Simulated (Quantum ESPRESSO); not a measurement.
**FeSb2: a ladder in cutoff, mesh and threshold together**

Two starts of FeSb2 are run at each rung of cutoff, mesh and threshold together.

Program: Quantum ESPRESSO 7.5. Level of theory: PBEsol; plane waves with GBRV 1.5 PBEsol potentials, no spin-orbit coupling (settings of the first rung). Results are calculated unless marked as measured.

## Step 1: The starting structure

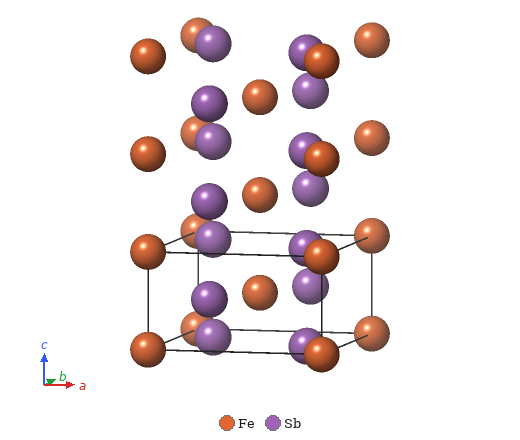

Start, viewed slightly off an axis; iron orange, antimony purple. 1×1×3 cells are drawn. Some periodic images of atoms are drawn too.

The cell comes from the Crystallography Open Database.

## Step 2: Rung 1, start ferro ++

pw.in

```
&CONTROL
  calculation = 'scf'
  prefix = 'pwscf'
  outdir = './tmp'
  pseudo_dir = './pseudo'
  disk_io = 'nowf'
/
&SYSTEM
  ibrav = 0
  nat = 6
  ntyp = 2
  ecutwfc = 22
  ecutrho = 154
  nbnd = 61
  occupations = 'smearing'
  smearing = 'fd'
  degauss = 0.00734986
  nspin = 2
  starting_magnetization(1) = 0.175
  starting_magnetization(2) = 0
/
&ELECTRONS
  conv_thr = 6d-06
  electron_maxstep = 150
  mixing_beta = 0.3
/
ATOMIC_SPECIES
Fe     55.8450 fe_pbesol_v1.5.uspp.F.UPF
Sb    121.7600 sb_pbesol_v1.4.uspp.F.UPF
CELL_PARAMETERS angstrom
   5.8230000000    0.0000000000    0.0000000000
   0.0000000000    6.5230000000    0.0000000000
   0.0000000000    0.0000000000    3.1940000000
ATOMIC_POSITIONS crystal
Fe      0.0000000000    0.0000000000    0.0000000000
Fe      0.5000000000    0.5000000000    0.5000000000
Sb      0.1882000000    0.6437000000    0.0000000000
Sb      0.8118000000    0.3563000000    0.0000000000
Sb      0.6882000000    0.8563000000    0.5000000000
Sb      0.3118000000    0.1437000000    0.5000000000
K_POINTS automatic
2 2 4 0 0 0
```

The run is started by

```
$ OMP_NUM_THREADS=1 mpirun -n 4 pw.x -nk 2 -in pw.in > pw.out
```

The program printed:

```text
Program PWSCF v.7.5 starts

     Message from routine setup:
     using ibrav=0 with symmetry is DISCOURAGED, use correct ibrav instead

     K-points division:     npool     =       2
     R & G space division:  proc/nbgrp/npool/nimage =       2
     Subspace diagonalization in iterative solution of the eigenvalue problem:

     Parallelization info
     --------------------
     sticks:   dense  smooth     PW     G-vecs:    dense   smooth      PW
     Min         831     478    153                13214     5711    1054
     Max         832     479    154                13215     5712    1055
     Sum        1663     957    307                26429    11423    2109

     Using Slab Decomposition

     bravais-lattice index     =            0
     lattice parameter (alat)  =      11.0039  a.u.
     unit-cell volume          =     818.7017 (a.u.)^3
     number of atoms/cell      =            6
     number of atomic types    =            2
     number of electrons       =        92.00
     number of Kohn-Sham states=           61
     kinetic-energy cutoff     =      22.0000  Ry
     charge density cutoff     =     154.0000  Ry
     scf convergence threshold =      6.0E-06
     mixing beta               =       0.3000
     number of iterations used =            8  plain     mixing
     Exchange-correlation= SLA  PW   PSX  PSC
                           (   1   4  10   8   0   0   0)

     celldm(1)=  11.003875  celldm(2)=   0.000000  celldm(3)=   0.000000
     celldm(4)=   0.000000  celldm(5)=   0.000000  celldm(6)=   0.000000

     crystal axes: (cart. coord. in units of alat)
               a(1) = (   1.000000   0.000000   0.000000 )
               a(2) = (   0.000000   1.120213   0.000000 )
               a(3) = (   0.000000   0.000000   0.548515 )

     reciprocal axes: (cart. coord. in units 2 pi/alat)
               b(1) = (  1.000000  0.000000  0.000000 )
               b(2) = (  0.000000  0.892687  0.000000 )
               b(3) = (  0.000000  0.000000  1.823106 )

     PseudoPot. # 1 for Fe read from file:
     fe_pbesol_v1.5.uspp.F.UPF
     Pseudo is Ultrasoft + core correction, Zval = 16.0

     PseudoPot. # 2 for Sb read from file:
     sb_pbesol_v1.4.uspp.F.UPF
     Pseudo is Ultrasoft + core correction, Zval = 15.0

     atomic species   valence    mass     pseudopotential
     Fe               16.00    55.84500     Fe( 1.00)
     Sb               15.00   121.76000     Sb( 1.00)

     Starting magnetic structure
     atomic species   magnetization
     Fe              0.175
     Sb              0.000

      8 Sym. Ops., with inversion, found ( 4 have fractional translation)

   Cartesian axes

     site n.     atom                  positions (alat units)
         1        Fe     tau(   1) = (   0.0000000   0.0000000   0.0000000  )
         2        Fe     tau(   2) = (   0.5000000   0.5601065   0.2742573  )
         3        Sb     tau(   3) = (   0.1882000   0.7210811   0.0000000  )
         4        Sb     tau(   4) = (   0.8118000   0.3991319   0.0000000  )
         5        Sb     tau(   5) = (   0.6882000   0.9592383   0.2742573  )
         6        Sb     tau(   6) = (   0.3118000   0.1609746   0.2742573  )

     number of k points=    12  Fermi-Dirac smearing, width (Ry)=  0.0073
                       cart. coord. in units 2pi/alat
        k(    1) = (   0.0000000   0.0000000   0.0000000), wk =   0.0625000
        k(    2) = (   0.0000000   0.0000000   0.4557765), wk =   0.1250000
        k(    3) = (   0.0000000   0.0000000  -0.9115529), wk =   0.0625000
        k(    4) = (   0.0000000  -0.4463437   0.0000000), wk =   0.0625000
        k(    5) = (   0.0000000  -0.4463437   0.4557765), wk =   0.1250000
        [... 7 further k-points ...]

     Dense  grid:    26429 G-vectors     FFT dimensions: (  48,  50,  24)

     Smooth grid:    11423 G-vectors     FFT dimensions: (  36,  40,  20)

     Check: negative core charge=   -0.000024
     Generating pointlists ...
     new r_m :   0.1820 (alat units)  2.0030 (a.u.) for type    1
     new r_m :   0.1820 (alat units)  2.0030 (a.u.) for type    2

     Initial potential from superposition of free atoms

     starting charge      85.9999, renormalised to      92.0000
     Starting wfcs are   62 randomized atomic wfcs

     Self-consistent Calculation

     iteration #  1     ecut=    22.00 Ry     beta= 0.30
     Davidson diagonalization with overlap
     ethr =  1.00E-02,  avg # of iterations =  6.0

     total energy              =   -1231.59545662 Ry
     estimated scf accuracy    <      16.62923669 Ry

     total magnetization       =     2.30 Bohr mag/cell
     absolute magnetization    =     3.54 Bohr mag/cell

     iteration #  2     ecut=    22.00 Ry     beta= 0.30
     Davidson diagonalization with overlap
     ethr =  1.00E-02,  avg # of iterations =  3.1

     total energy              =   -1233.28065429 Ry
     estimated scf accuracy    <      23.00544480 Ry

     total magnetization       =     0.63 Bohr mag/cell
     absolute magnetization    =     0.63 Bohr mag/cell

     [... further iterations left out ...]

     iteration # 12     ecut=    22.00 Ry     beta= 0.30
     Davidson diagonalization with overlap
     ethr =  3.01E-08,  avg # of iterations =  2.2

     total energy              =   -1234.92945723 Ry
     estimated scf accuracy    <       0.00002321 Ry

     total magnetization       =     2.26 Bohr mag/cell
     absolute magnetization    =     3.01 Bohr mag/cell

     iteration # 13     ecut=    22.00 Ry     beta= 0.30
     Davidson diagonalization with overlap
     ethr =  2.52E-08,  avg # of iterations =  2.5

     Magnetic moment per site  (integrated on atomic sphere of radius R)
     atom   1 (R=0.182)  charge= 14.7039  magn=  1.2476
     atom   2 (R=0.182)  charge= 14.7039  magn=  1.2476
     atom   3 (R=0.182)  charge= 11.9106  magn= -0.0320
     atom   4 (R=0.182)  charge= 11.9106  magn= -0.0320
     atom   5 (R=0.182)  charge= 11.9106  magn= -0.0320
     atom   6 (R=0.182)  charge= 11.9106  magn= -0.0320

     End of self-consistent calculation

     [... lines left out ...]
     the Fermi energy is    13.5259 ev

!    total energy              =   -1234.92955468 Ry
     estimated scf accuracy    <       0.00000564 Ry
     smearing contrib. (-TS)   =      -0.01347569 Ry
     internal energy E=F+TS    =   -1234.91607899 Ry

     The total energy is F=E-TS. E is the sum of the following terms:
     one-electron contribution =    -584.34207400 Ry
     hartree contribution      =     346.05297035 Ry
     xc contribution           =    -230.90419390 Ry
     ewald contribution        =    -765.72278144 Ry

     total magnetization       =     2.19 Bohr mag/cell
     absolute magnetization    =     2.92 Bohr mag/cell

     convergence has been achieved in  13 iterations

=------------------------------------------------------------------------------=
   JOB DONE.
=------------------------------------------------------------------------------=
```

Wall time 18 s (4 MPI ranks of Intel Xeon 6975P-C (Granite Rapids), shared host); peak memory 0.36 GiB.

Spin moment in the atom's sphere by atom:

| atom | spin moment in the atom's sphere (μB) |
| --- | --- |
| Fe1 | 1.25 |
| Fe2 | 1.25 |
| Sb3 | -0.03 |
| Sb4 | -0.03 |
| Sb5 | -0.03 |
| Sb6 | -0.03 |

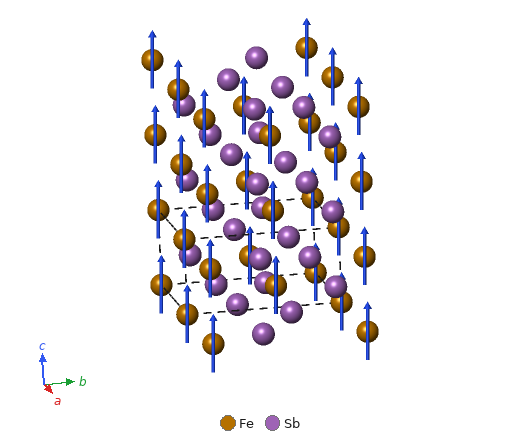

Spin moment in the atom's sphere as arrows, the longest 1.25 μB. Up and down stand for the sign. Arrows give size and sign along the axis of quantisation, drawn up and down the page. 2×1×3 cells are drawn. Some periodic images of atoms are drawn too.

Numbers from this step:

| Item | Value |
| --- | --- |
| magnetization | 2.192 μB |
| final state | ferromagnetic |

## Step 3: Rung 1, start antiferro +-

Changes to pw.in since step 2:

```diff
@@ -10,6 +10,6 @@
   nat = 6
-  ntyp = 2
+  ntyp = 3
   ecutwfc = 22
   ecutrho = 154
-  nbnd = 61
+  nbnd = 58
   occupations = 'smearing'
@@ -19,3 +19,4 @@
   starting_magnetization(1) = 0.175
-  starting_magnetization(2) = 0
+  starting_magnetization(2) = -0.175
+  starting_magnetization(3) = 0
 /
@@ -27,3 +28,4 @@
 ATOMIC_SPECIES
-Fe     55.8450 fe_pbesol_v1.5.uspp.F.UPF
+Fe1    55.8450 fe_pbesol_v1.5.uspp.F.UPF
+Fe2    55.8450 fe_pbesol_v1.5.uspp.F.UPF
 Sb    121.7600 sb_pbesol_v1.4.uspp.F.UPF
@@ -34,4 +36,4 @@
 ATOMIC_POSITIONS crystal
-Fe      0.0000000000    0.0000000000    0.0000000000
-Fe      0.5000000000    0.5000000000    0.5000000000
+Fe1     0.0000000000    0.0000000000    0.0000000000
+Fe2     0.5000000000    0.5000000000    0.5000000000
 Sb      0.1882000000    0.6437000000    0.0000000000
```

The program printed:

```text
     [... lines left out ...]
Program PWSCF v.7.5 starts
     [... lines left out ...]
     number of atoms/cell      =            6
     [... lines left out ...]
     number of electrons       =        92.00
     number of Kohn-Sham states=           58
     kinetic-energy cutoff     =      22.0000  Ry
     charge density cutoff     =     154.0000  Ry
     scf convergence threshold =      6.0E-06
     [... lines left out ...]
      4 Sym. Ops., with inversion, found
     [... lines left out ...]
     number of k points=    12  Fermi-Dirac smearing, width (Ry)=  0.0073
     [... lines left out ...]
     iteration # 13     ecut=    22.00 Ry     beta= 0.30
     [... lines left out ...]
     Magnetic moment per site  (integrated on atomic sphere of radius R)
     atom   1 (R=0.182)  charge= 14.7038  magn=  1.3856
     atom   2 (R=0.182)  charge= 14.7006  magn= -1.3854
     atom   3 (R=0.182)  charge= 11.9112  magn=  0.0068
     atom   4 (R=0.182)  charge= 11.9112  magn=  0.0068
     atom   5 (R=0.182)  charge= 11.9137  magn= -0.0069
     atom   6 (R=0.182)  charge= 11.9137  magn= -0.0069
     [... lines left out ...]
     the Fermi energy is    13.5468 ev
!    total energy              =   -1234.93400293 Ry
     estimated scf accuracy    <       0.00000201 Ry
     smearing contrib. (-TS)   =      -0.01143588 Ry
     [... lines left out ...]
     total magnetization       =     0.00 Bohr mag/cell
     absolute magnetization    =     3.19 Bohr mag/cell
     convergence has been achieved in  13 iterations
```

The job ended after 16 s (4 MPI ranks; peak memory 0.36 GiB; 64 s of CPU time).

Spin moment in the atom's sphere by atom:

```csv
atom,spin moment in the atom's sphere (μB)
Fe1,1.39
Fe2,-1.39
Sb3,0.01
Sb4,0.01
Sb5,-0.01
Sb6,-0.01
```

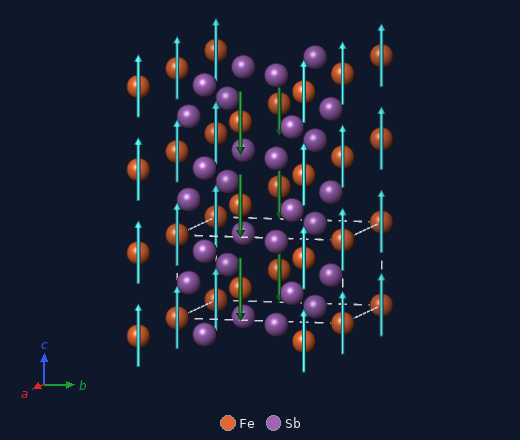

Spin moment in the atom's sphere as arrows, the longest 1.39 μB. Up and down stand for the sign. Arrows give size and sign along the axis of quantisation, drawn up and down the page. The two directions have two colours. 2×1×3 cells are drawn. Some periodic images of atoms are drawn too.

Read from the output:

```
magnetization : 0 μB
final state   : antiferromagnetic
```

## Step 4: Rung 2, start ferro ++

pw.in

```
&CONTROL
  calculation = 'scf'
  prefix = 'pwscf'
  outdir = './tmp'
  pseudo_dir = './pseudo'
  disk_io = 'nowf'
/
&SYSTEM
  ibrav = 0
  nat = 6
  ntyp = 2
  ecutwfc = 30
  ecutrho = 210
  nbnd = 61
  occupations = 'smearing'
  smearing = 'fd'
  degauss = 0.00734986
  nspin = 2
  starting_magnetization(1) = 0.175
  starting_magnetization(2) = 0
/
&ELECTRONS
  conv_thr = 6d-07
  electron_maxstep = 150
  mixing_beta = 0.3
/
ATOMIC_SPECIES
Fe     55.8450 fe_pbesol_v1.5.uspp.F.UPF
Sb    121.7600 sb_pbesol_v1.4.uspp.F.UPF
CELL_PARAMETERS angstrom
   5.8230000000    0.0000000000    0.0000000000
   0.0000000000    6.5230000000    0.0000000000
   0.0000000000    0.0000000000    3.1940000000
ATOMIC_POSITIONS crystal
Fe      0.0000000000    0.0000000000    0.0000000000
Fe      0.5000000000    0.5000000000    0.5000000000
Sb      0.1882000000    0.6437000000    0.0000000000
Sb      0.8118000000    0.3563000000    0.0000000000
Sb      0.6882000000    0.8563000000    0.5000000000
Sb      0.3118000000    0.1437000000    0.5000000000
K_POINTS automatic
6 6 6 0 0 0
```

The run is started by

```
$ OMP_NUM_THREADS=1 mpirun -n 4 pw.x -nk 4 -in pw.in > pw.out
```

The program printed:

```text
     [... lines left out ...]
Program PWSCF v.7.5 starts
     [... lines left out ...]
     number of atoms/cell      =            6
     [... lines left out ...]
     number of electrons       =        92.00
     number of Kohn-Sham states=           61
     kinetic-energy cutoff     =      30.0000  Ry
     charge density cutoff     =     210.0000  Ry
     scf convergence threshold =      6.0E-07
     [... lines left out ...]
      8 Sym. Ops., with inversion, found ( 4 have fractional translation)
     [... lines left out ...]
     number of k points=    64  Fermi-Dirac smearing, width (Ry)=  0.0073
     [... lines left out ...]
     iteration # 17     ecut=    30.00 Ry     beta= 0.30
     [... lines left out ...]
     Magnetic moment per site  (integrated on atomic sphere of radius R)
     atom   1 (R=0.182)  charge= 14.6956  magn=  0.7685
     atom   2 (R=0.182)  charge= 14.6956  magn=  0.7685
     atom   3 (R=0.182)  charge= 11.8794  magn= -0.0322
     atom   4 (R=0.182)  charge= 11.8794  magn= -0.0322
     atom   5 (R=0.182)  charge= 11.8794  magn= -0.0322
     atom   6 (R=0.182)  charge= 11.8794  magn= -0.0322
     [... lines left out ...]
     the Fermi energy is    13.5188 ev
!    total energy              =   -1238.66745187 Ry
     estimated scf accuracy    <       0.00000052 Ry
     smearing contrib. (-TS)   =      -0.01192042 Ry
     [... lines left out ...]
     total magnetization       =     1.22 Bohr mag/cell
     absolute magnetization    =     1.91 Bohr mag/cell
     convergence has been achieved in  17 iterations
```

Wall time 2.2 min (4 MPI ranks); peak memory 0.72 GiB; 8.8 min of CPU time.

Read from the output:

```
magnetization  : 1.22 μB
final state    : ferromagnetic
largest moment : 0.7685 μB
```

## Step 5: Rung 2, start antiferro +-

Changes to pw.in since step 4:

```diff
@@ -10,6 +10,6 @@
   nat = 6
-  ntyp = 2
+  ntyp = 3
   ecutwfc = 30
   ecutrho = 210
-  nbnd = 61
+  nbnd = 58
   occupations = 'smearing'
@@ -19,3 +19,4 @@
   starting_magnetization(1) = 0.175
-  starting_magnetization(2) = 0
+  starting_magnetization(2) = -0.175
+  starting_magnetization(3) = 0
 /
@@ -27,3 +28,4 @@
 ATOMIC_SPECIES
-Fe     55.8450 fe_pbesol_v1.5.uspp.F.UPF
+Fe1    55.8450 fe_pbesol_v1.5.uspp.F.UPF
+Fe2    55.8450 fe_pbesol_v1.5.uspp.F.UPF
 Sb    121.7600 sb_pbesol_v1.4.uspp.F.UPF
@@ -34,4 +36,4 @@
 ATOMIC_POSITIONS crystal
-Fe      0.0000000000    0.0000000000    0.0000000000
-Fe      0.5000000000    0.5000000000    0.5000000000
+Fe1     0.0000000000    0.0000000000    0.0000000000
+Fe2     0.5000000000    0.5000000000    0.5000000000
 Sb      0.1882000000    0.6437000000    0.0000000000
```

The program printed:

```text
     [... lines left out ...]
Program PWSCF v.7.5 starts
     [... lines left out ...]
     number of atoms/cell      =            6
     [... lines left out ...]
     number of electrons       =        92.00
     number of Kohn-Sham states=           58
     kinetic-energy cutoff     =      30.0000  Ry
     charge density cutoff     =     210.0000  Ry
     scf convergence threshold =      6.0E-07
     [... lines left out ...]
      4 Sym. Ops., with inversion, found
     [... lines left out ...]
     number of k points=    80  Fermi-Dirac smearing, width (Ry)=  0.0073
     [... lines left out ...]
     iteration # 14     ecut=    30.00 Ry     beta= 0.30
     [... lines left out ...]
     Magnetic moment per site  (integrated on atomic sphere of radius R)
     atom   1 (R=0.182)  charge= 14.6887  magn=  1.2123
     atom   2 (R=0.182)  charge= 14.6874  magn= -1.2127
     atom   3 (R=0.182)  charge= 11.8820  magn=  0.0110
     atom   4 (R=0.182)  charge= 11.8820  magn=  0.0110
     atom   5 (R=0.182)  charge= 11.8822  magn= -0.0110
     atom   6 (R=0.182)  charge= 11.8822  magn= -0.0110
     [... lines left out ...]
     the Fermi energy is    13.5449 ev
!    total energy              =   -1238.67062573 Ry
     estimated scf accuracy    <       0.00000054 Ry
     smearing contrib. (-TS)   =      -0.01107301 Ry
     [... lines left out ...]
     total magnetization       =    -0.00 Bohr mag/cell
     absolute magnetization    =     2.80 Bohr mag/cell
     convergence has been achieved in  14 iterations
```

Run time: 2.2 min. Hardware: 4 MPI ranks; peak memory 0.78 GiB.

This step gave:

- magnetization: 0 μB
- final state: antiferromagnetic
- largest moment: 1.213 μB

## Step 6: Rung 3, start ferro ++

pw.in

```
&CONTROL
  calculation = 'scf'
  prefix = 'pwscf'
  outdir = './tmp'
  pseudo_dir = './pseudo'
  disk_io = 'nowf'
/
&SYSTEM
  ibrav = 0
  nat = 6
  ntyp = 2
  ecutwfc = 40
  ecutrho = 280
  nbnd = 61
  occupations = 'smearing'
  smearing = 'fd'
  degauss = 0.00734986
  nspin = 2
  starting_magnetization(1) = 0.175
  starting_magnetization(2) = 0
/
&ELECTRONS
  conv_thr = 1.2d-08
  electron_maxstep = 150
  mixing_beta = 0.3
/
ATOMIC_SPECIES
Fe     55.8450 fe_pbesol_v1.5.uspp.F.UPF
Sb    121.7600 sb_pbesol_v1.4.uspp.F.UPF
CELL_PARAMETERS angstrom
   5.8230000000    0.0000000000    0.0000000000
   0.0000000000    6.5230000000    0.0000000000
   0.0000000000    0.0000000000    3.1940000000
ATOMIC_POSITIONS crystal
Fe      0.0000000000    0.0000000000    0.0000000000
Fe      0.5000000000    0.5000000000    0.5000000000
Sb      0.1882000000    0.6437000000    0.0000000000
Sb      0.8118000000    0.3563000000    0.0000000000
Sb      0.6882000000    0.8563000000    0.5000000000
Sb      0.3118000000    0.1437000000    0.5000000000
K_POINTS automatic
6 4 8 0 0 0
```

The program printed:

```text
     [... lines left out ...]
Program PWSCF v.7.5 starts
     [... lines left out ...]
     number of atoms/cell      =            6
     [... lines left out ...]
     number of electrons       =        92.00
     number of Kohn-Sham states=           61
     kinetic-energy cutoff     =      40.0000  Ry
     charge density cutoff     =     280.0000  Ry
     scf convergence threshold =      1.2E-08
     [... lines left out ...]
      8 Sym. Ops., with inversion, found ( 4 have fractional translation)
     [... lines left out ...]
     number of k points=    60  Fermi-Dirac smearing, width (Ry)=  0.0073
     [... lines left out ...]
     iteration # 19     ecut=    40.00 Ry     beta= 0.30
     [... lines left out ...]
     Magnetic moment per site  (integrated on atomic sphere of radius R)
     atom   1 (R=0.182)  charge= 14.6954  magn=  0.7358
     atom   2 (R=0.182)  charge= 14.6954  magn=  0.7358
     atom   3 (R=0.182)  charge= 11.8808  magn= -0.0305
     atom   4 (R=0.182)  charge= 11.8808  magn= -0.0305
     atom   5 (R=0.182)  charge= 11.8808  magn= -0.0305
     atom   6 (R=0.182)  charge= 11.8808  magn= -0.0305
     [... lines left out ...]
     the Fermi energy is    13.5143 ev
!    total energy              =   -1238.82593849 Ry
     estimated scf accuracy    <          3.7E-09 Ry
     smearing contrib. (-TS)   =      -0.01206281 Ry
     [... lines left out ...]
     total magnetization       =     1.17 Bohr mag/cell
     absolute magnetization    =     1.82 Bohr mag/cell
     convergence has been achieved in  19 iterations
```

The job ended after 3.7 min (4 MPI ranks; peak memory 0.99 GiB; 15 min of CPU time).

Numbers from this step:

- magnetization: 1.174 μB
- final state: ferromagnetic
- largest moment: 0.7358 μB

(Continued in part 2 of 2.)

[Logs and program files are shortened in this print: banners, set-up blocks, solver, clock and traceback lines can be left out without a mark of their own.]

[Logs are printed without paths, hosts, clocks, repeated set-up lines and the standing remarks that a program may print on its own settings, such as how far it seeks lower states.]

[Hosts, paths, dates, database ids (printed as entryN), source tags and the programs' standing remarks are cut or masked in the printed files.]

[Where a cell is said to come from a database of computed structures, the database is the Materials Project.]
